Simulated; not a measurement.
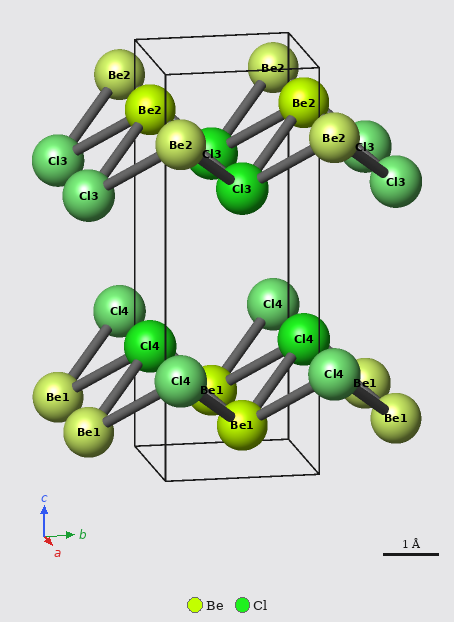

The structure as given in the input (ball-and-stick view of the cell of the calculation, seen slightly off an axis; neighbours outside the cell are drawn fainter; atoms are numbered from 1 in the order of the input). Near neighbours in the crystal (not all of them lie inside the picture): Be has 4 Cl at 2.39 Å; Cl has 4 Be at 2.39 Å.

## Run report: BeCl, optical-spectrum calculation

System: BeCl (P4/nmm, 4 atoms in the cell).
Method: DFT PBEsol, scalar-relativistic, plane waves, PAW, no spin polarisation.

It belongs to a series of runs on one base structure; here: independent-particle dielectric function. Figures and captions count atoms from 1; the log counts them from 0 in places.

Log:
```
Warning: checkpoint.read: basis.xc_grid differs: saved 2, current 1 (points along each axis for each point of the dense box; where the key is left out runs that use forces, runs that use the stress, dielectric runs by a finite field, finite-displacement phonons, runs of phonons.displacement_patterns under a GGA or a meta-GGA, phonons by method: dfpt, dielectric runs by the response, runs on support functions, runs on PAW files under a meta-GGA or a hybrid on one, runs at kind: all_electron or under a hybrid on a GGA, runs under a text's formulas of a gradient, and runs on PAW files that evaluate rPW86 or Becke's exchange or LYP's correlation can take a finer level, which can go by the root key accuracy; a number is taken as typed: the saved number, typed, holds this deck to the state's level, where the deck is accepted there); the SCF iterates at this deck's level from the saved density; a trajectory continued from that state goes on on another energy surface; basis.xc_grid: 2, typed and accepted, keeps it on the saved one
scf.n_extra_bands = 16 over 9 filled bands (N_el = 18.0): the run solves 25 bands
Engine: dft, aarch64-unknown-linux-gnu
Pseudopotentials: kind: paw
Pseudopotential: Be, paw, valence charge 2, recommended cutoff 420 eV (normal), Be.paw
Pseudopotential: Cl, paw, valence charge 7, recommended cutoff 420 eV (normal), Cl.paw
Functional definition: PBEsol
  exchange = pbesol_x
  correlation = pbesol_c
Crystal: 4 atoms, lattice volume = 64.629 Å³
Basis set: ecut = 420 eV, 1245 PW (Γ)
Bands: 25, of which v1, the nominal top of the filled ones, is band 9 counted from 1 (8 counted from 0)
Symmetry: 16 space group operations
Space group: P4/nmm (ITA 129), of the structure as read, at distance tolerance 4.0e-5 Å
k-points: 144 of 1176
Non-local potential: Be, projectors of the file, l = 0: 2, l = 1: 2, l = 2: 1
Non-local potential: Cl, projectors of the file, l = 0: 2, l = 1: 2, l = 2: 2
PAW form: soft (Blöchl's): semilocal exchange-correlation on the pseudo side does not see the compensation charge
PAW frozen core: Be, regenerated for the run's functional, and the local potential with it (the file was generated under x = pbe(κ = 0.804, μ = 0.2195149727645171), c = pbe(β = 0.06672455060314922))
PAW frozen core: Cl, regenerated for the run's functional, and the local potential with it (the file was generated under x = pbe(κ = 0.804, μ = 0.2195149727645171), c = pbe(β = 0.06672455060314922))
PAW one-centre angular grid: Be, 110 points (default); XC on 64 Gauss nodes
PAW one-centre angular grid: Cl, 110 points (default); XC on 64 Gauss nodes
Initial density: read from a saved state, or passed on in memory by an earlier SCF of this step, an earlier step, the calling program or the single point that the run made first
Initial wavefunctions: pseudopotential atomic-orbital guess
Functional: x = pbesol(κ = 0.804, μ = 0.12345679012345678), c = pbesol(β = 0.046)
iter 1 solved again at ethr=5.31e-7 eV; its pass at ethr=3.10e-3 eV (dr2=9.56e-5 eV) is discarded
SCF iter   1: F=—  HF=-2302.216384 eV  |F-HF|=—  |Δ(HF+E_count)|=         —  Δρ=2.05e-6  dr2=2.67e-9  ethr=5.31e-7  ⟨swp⟩=2.4  Hψ=27152  notcnv=0
eigensolver tolerance schedule: the retry pair's looser diagonalisation over-reported the residual by 35854.10 of it (diagonalisation noise at an unbounded share of the residual, at the tolerance the schedule requests for it); recorded, not acted on — ethr = c·dr2/N_el stays at c = 1.0e-1
preconditioner: auto → none  [metal: Δε(μ)=0.021 eV  Ē_g=16.274 eV  σ=0.150 eV  W_gap=0.04  n_scr=8 (ndim 8)  ℏωp=19.6 eV  f_vac=0.000  D(μ)=0.97/eV (n_scr^D=4)]
SCF iter   2: F=—  HF=-2302.216384 eV  |F-HF|=—  |Δ(HF+E_count)|=   4.97e-8  Δρ=1.14e-6  dr2=5.94e-10  ethr=1.48e-11  ⟨swp⟩=3.0  Hψ=6042  notcnv=0
SCF iter   3: F=—  HF=-2302.216384 eV  |F-HF|=—  |Δ(HF+E_count)|=  3.10e-10  Δρ=4.98e-7  dr2=1.96e-10  ethr=3.30e-12  ⟨swp⟩=2.1  Hψ=4570  notcnv=0
iter 4 did not close the SCF: its close was put off for the readings that it lacked (scf_convergence_deferred on its scf_iter line)
SCF iter   4: F=-2302.216384 eV  HF=-2302.216384 eV  |F-HF|=4.55e-13  |Δ(HF+E_count)|=  1.05e-10  Δρ=9.54e-8  dr2=4.13e-12  ethr=1.09e-12  ⟨swp⟩=2.0  Hψ=4609  notcnv=0
iter 5 did not close the SCF: its close was put off for the readings that it lacked (scf_convergence_deferred on its scf_iter line)
SCF iter   5: F=-2302.216384 eV  HF=-2302.216384 eV  |F-HF|=9.09e-13  |Δ(HF+E_count)|=  4.55e-13  Δρ=3.67e-8  dr2=3.18e-13  ethr=1.00e-12  ⟨swp⟩=1.0  Hψ=3600  notcnv=0
iter 6 did not close the SCF: its close was put off for the readings that it lacked (scf_convergence_deferred on its scf_iter line)
SCF iter   6: F=-2302.216384 eV  HF=-2302.216384 eV  |F-HF|=4.55e-13  |Δ(HF+E_count)|=  9.09e-13  Δρ=5.18e-9  dr2=8.65e-15  ethr=1.00e-12  ⟨swp⟩=1.0  Hψ=3600  notcnv=0
iter 7 did not close the SCF: its close was put off for the readings that it lacked (scf_convergence_deferred on its scf_iter line)
SCF iter   7: F=-2302.216384 eV  HF=-2302.216384 eV  |F-HF|=0.00e0  |Δ(HF+E_count)|=    0.00e0  Δρ=6.21e-10  dr2=1.45e-16  ethr=1.00e-12  ⟨swp⟩=1.0  Hψ=3600  notcnv=0
SCF iter   8: F=-2302.216384 eV  HF=-2302.216384 eV  |F-HF|=0.00e0  |Δ(HF+E_count)|=  4.55e-13  Δρ=1.59e-10  dr2=1.02e-17  ethr=1.00e-12  ⟨swp⟩=1.3  Hψ=8037  notcnv=0
SCF 1 converged in 8 iterations: F = -2302.216384 eV  dr2 = 1.02e-17
  greatest PAW one-centre occupation: 0.913 electrons in one spin orbital (limit 2), on the Cl atom at site 3 (counted from 0), in its partial waves of l = 0
```

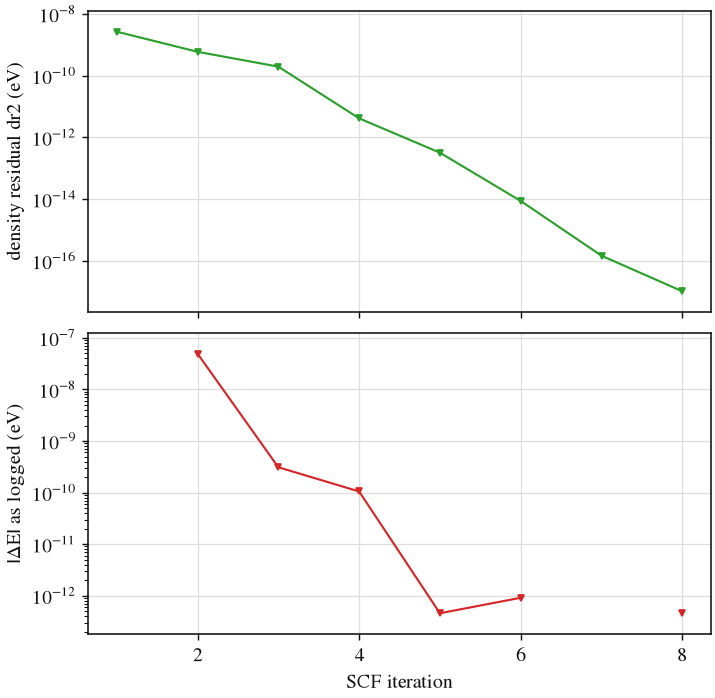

Convergence of the self-consistent field: density residual dr2 and size of the energy change against the SCF iteration. The residual falls at every step.

```
NSCF: frozen V_eff on 546 k-points
Optics k sum: 0 of 546 k-points
Optics k sum: 28 of 546 k-points
Optics k sum: 55 of 546 k-points
Optics k sum: 82 of 546 k-points
Optics k sum: 110 of 546 k-points
Optics k sum: 137 of 546 k-points
Optics k sum: 164 of 546 k-points
Optics k sum: 192 of 546 k-points
Optics k sum: 219 of 546 k-points
Optics k sum: 246 of 546 k-points
Optics k sum: 273 of 546 k-points
Optics k sum: 301 of 546 k-points
Optics k sum: 328 of 546 k-points
Optics k sum: 355 of 546 k-points
Optics k sum: 383 of 546 k-points
Optics k sum: 410 of 546 k-points
Optics k sum: 437 of 546 k-points
Optics k sum: 465 of 546 k-points
Optics k sum: 492 of 546 k-points
Optics k sum: 519 of 546 k-points
Optics k sum: 546 of 546 k-points
Optics k sum: 0 of 546 k-points
Optics k sum: 28 of 546 k-points
Optics k sum: 55 of 546 k-points
Optics k sum: 82 of 546 k-points
Optics k sum: 110 of 546 k-points
Optics k sum: 137 of 546 k-points
Optics k sum: 164 of 546 k-points
Optics k sum: 192 of 546 k-points
Optics k sum: 219 of 546 k-points
Optics k sum: 246 of 546 k-points
Optics k sum: 273 of 546 k-points
Optics k sum: 301 of 546 k-points
Optics k sum: 328 of 546 k-points
Optics k sum: 355 of 546 k-points
Optics k sum: 383 of 546 k-points
Optics k sum: 410 of 546 k-points
Optics k sum: 437 of 546 k-points
Optics k sum: 465 of 546 k-points
Optics k sum: 492 of 546 k-points
Optics k sum: 519 of 546 k-points
Optics k sum: 546 of 546 k-points
SCF converged after 8 iterations
Free energy (F): -2302.216384 eV
Harris-Foulkes:  -2302.216384 eV  (|F-HF|=0.00e0)
Internal energy: -2302.144019 eV  (E = F + TS)
E sigma→0 (E₀):  -2302.180202 eV
Entropy (-TS):   -0.072364 eV (-18.091 meV/atom)
Fermi energy:    6.078362 eV
--- Per-component energies (eV) ---
  E_band       = -25.481460
  E_kinetic    = 357.217188
  E_local      = -489.159852  (includes V_loc(G=0)·N_el)
  E_nonlocal   = 66.089307
  E_hartree    = 158.937779
  E_xc         = -248.615289
  E_vxc        = -281.243863  (∫ρ·V_xc dr)
  E_paw        = -1397.053744  (= ΣΔE_a)
  E_vpaw       = 3.740012  (= ΣTr[D̂ρ^β])
  E_aug_tail   = 0.000190  (compensation charges beyond the density's cutoff)
  E_ewald      = -749.735525
  E_core_change = 0.175927  (= ΣΔE_core)
  E_smearing   = -0.072364  (= −TS)
  E_closure    = 0.000000  (closes the sum)
  Σ components = -2302.216384   (vs F -2302.216384, Δ=0.00e0)
--- Band table (eV; the first three rows and the last of 144) ---
  k-point 0: bands = ["-11.9673", "-11.7795", "-1.9136", "0.3494", "3.0343", "3.0343", "3.1712", "3.1787", "3.1787", "9.1719", "9.2181", "12.2379", "12.2844", "12.2844", "12.4239", "12.8083", "13.6233", "14.6991", "14.6991", "16.9748", "18.8161", "19.3789", "20.8615", "20.8615", "20.8954"]
  k-point 1: bands = ["-11.9581", "-11.7898", "-1.8299", "0.1270", "3.0436", "3.0436", "3.1687", "3.1687", "3.3971", "8.9808", "9.3024", "12.2317", "12.2674", "12.3075", "12.3075", "12.7671", "13.8163", "14.6524", "14.6524", "17.1077", "18.9092", "18.9912", "20.9644", "20.9644", "21.3734"]
  k-point 2: bands = ["-11.9351", "-11.8147", "-1.6092", "-0.3211", "3.0691", "3.0691", "3.1418", "3.1418", "3.8160", "8.7033", "9.3433", "11.9642", "12.3470", "12.3560", "12.3560", "12.6648", "14.0957", "14.5579", "14.5579", "17.4302", "18.4085", "19.1178", "21.1994", "21.1994", "22.0897"]
  k-point 143: bands = ["-9.4339", "-9.4339", "-1.0218", "-1.0218", "-0.9658", "-0.9658", "2.1746", "2.1746", "6.2396", "6.2396", "6.9526", "6.9526", "9.5422", "9.5422", "9.6804", "9.6804", "17.4162", "17.4162", "17.4611", "17.4611", "18.1431", "18.1431", "19.1219", "19.1219", "25.4528"]
```

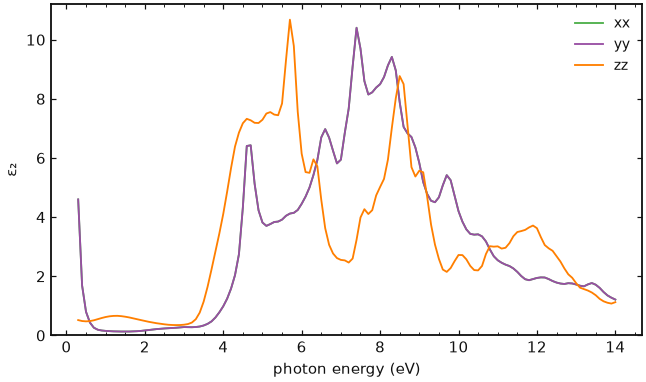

Imaginary part of the dielectric function from interband transitions of independent particles. Its largest value, about 8.6 on average over the axes, is at 8.4 eV.

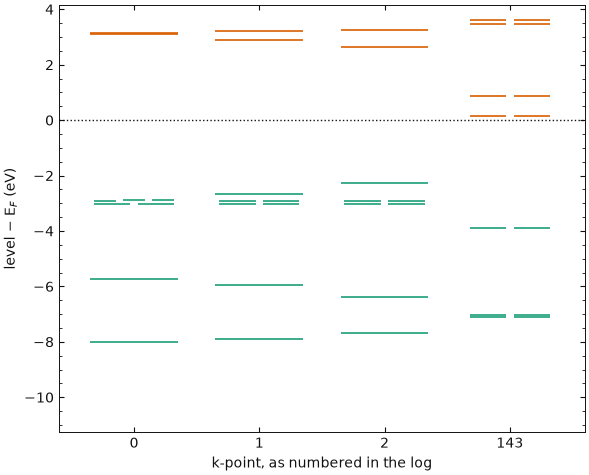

Kohn–Sham levels near the Fermi level (dotted) at the few k-points that the log prints; levels within 0.02 eV of each other stand side by side. The system is metallic on the full mesh.

This output came from the following input.

The input:
```yaml
crystal:
  lattice:
    - [2.8942110406, 0.0, 0.0]
    - [0.0, 2.8942110406, 0.0]
    - [0.0, 0.0, 7.7155669826]
  atoms:
    - { symbol: Be, position: [0.0, 0.5, 0.1291432913] }
    - { symbol: Be, position: [0.5, 0.0, 0.8708567087] }
    - { symbol: Cl, position: [0.0, 0.5, 0.7112254809] }
    - { symbol: Cl, position: [0.5, 0.0, 0.2887745191] }
basis:
  ecutwfc: 420
kpoints:
  mp_grid: { grid: [14, 14, 6] }
hamiltonian:
  xc: pbesol
scf:
  occupations: { method: fermi_dirac, width: 0.15 }
  n_extra_bands: 16
output:
  eigenvalues: true
  optics: { e_range: [0, 14], sigma: 0.1, nscf_kmesh: { grid: [24, 24, 10] } }
checkpoint:
  read: start.run
  write: ck
  compress: false
  write_wavefunctions: false
  write_every: 100000
```

Key numbers:

| quantity | value |
| --- | --- |
| outcome | converged |
| space group (tolerance 0.01 Å) | P4/nmm (129) |
| electrons treated | 18 |
| free energy | −2302.2164 eV |
| Fermi energy | 6.078 eV |
| gap on the k-point mesh | none (metallic) |
| hardware | 1 thread of an Arm (aarch64) CPU, shared host |
| wall time | 2.2 min |
| peak memory | 1.8 GiB |

Results for this metal are sensitive to the k-point mesh. Warnings of the run: the optical spectrum is taken on partly filled bands.
